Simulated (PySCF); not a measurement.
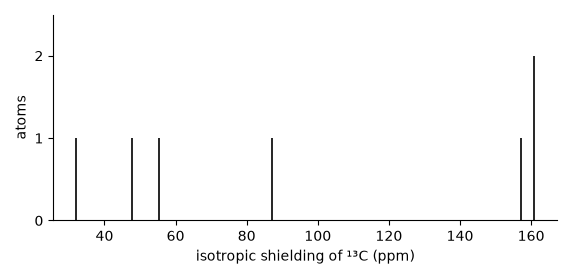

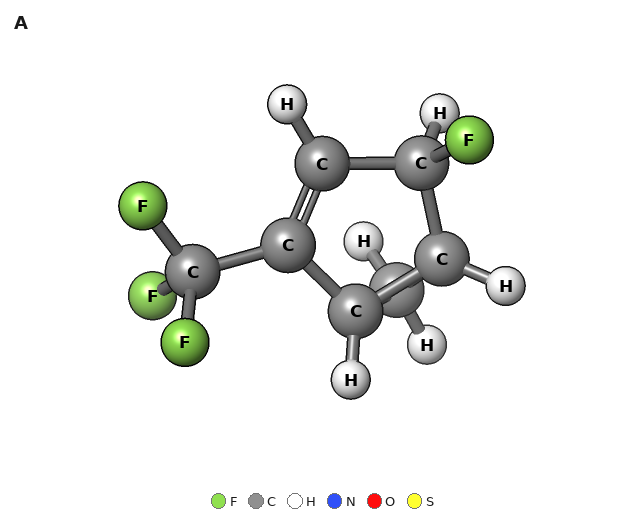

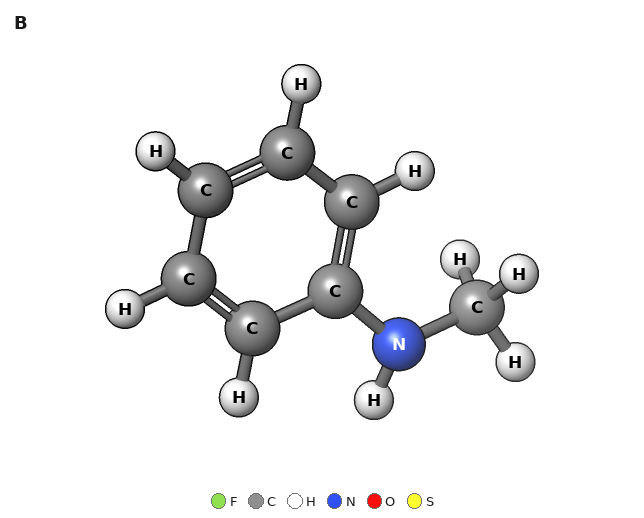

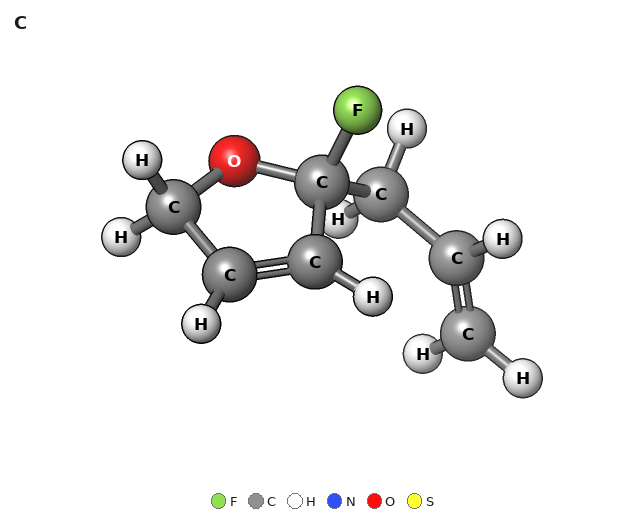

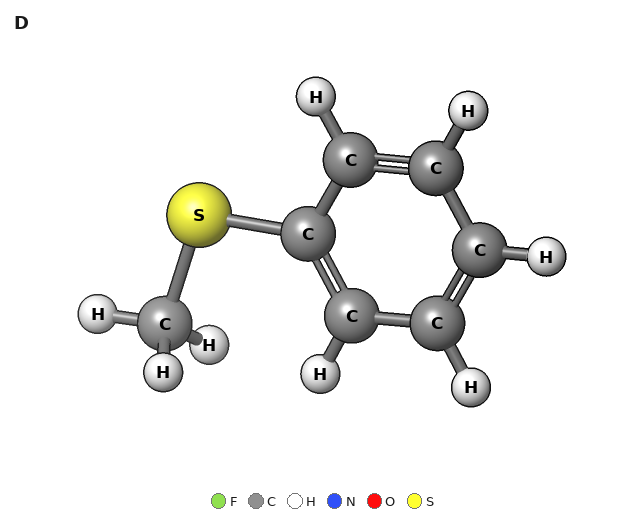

The sticks are computed shieldings of one of the molecules, for one fixed geometry (GFN2-xTB) with near-equal lines merged to their mean. Low shielding means a high chemical shift. Method: GIAO PBE0/pcSseg-1 NMR shielding, non-relativistic, gas phase (PySCF 2.14.0).

Match the spectrum to a structure.

Answer. A, `F[C@@H]1C=C(C(F)(F)F)[C@H]2C[C@@H]12`. Its 7 C atoms give lines at 32.0, 47.9, 55.3, 87.1, 157.1, 160.9 (2 atoms) ppm.

Run times: 4 timed runs behind this (PBE0/pcSseg-1 NMR shielding; inputs of 16 to 18 atoms) took 24 to 60 s of wall time each, on one thread (processor not recorded).
